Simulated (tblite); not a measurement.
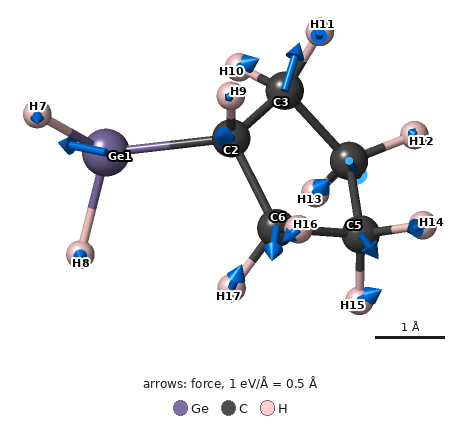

Starting geometry of C₅H₁₁Ge (multiplicity 2) with the computed forces as blue arrows. A ball-and-stick model, seen from a free direction.

Theory: GFN2-xTB geometry optimisation, gas phase in tblite. 

> Is this structure relaxed? If not, where do the atoms go?

It isn't relaxed: the largest force vector, on a C atom, is 2.21 eV/Å. The final displacements have little in common with the starting forces (cosine between the two patterns 0.11). After 132 geometry steps the energy has fallen by 65.6 kJ/mol. The atom that moves furthest after the best rigid fit is an H atom (1.39 Å). Largest moves by element: H 1.39 Å, C 0.30 Å, Ge 0.14 Å. Near-neighbour distances that change, for instance: C–Ge 1.952 → 2.061 Å, C–H 1.129 → 1.092 Å, C–C 1.490 → 1.524 Å, C–C 1.507 → 1.531 Å. Bond angles that change, for instance: H–Ge–H 105.9° → 95.8°, C–Ge–H 111.5° → 101.6°, C–Ge–H 111.7° → 103.4°. Among other motions, torsion angles change about C–Ge by about 55°.

Cost: the GFN2-xTB geometry optimisation behind this (17 atoms in its input) took 0.84 s of wall time on one thread of Arm Neoverse V1, with a peak memory of 0.18 GiB. The host was shared with other jobs, which can slow a run.
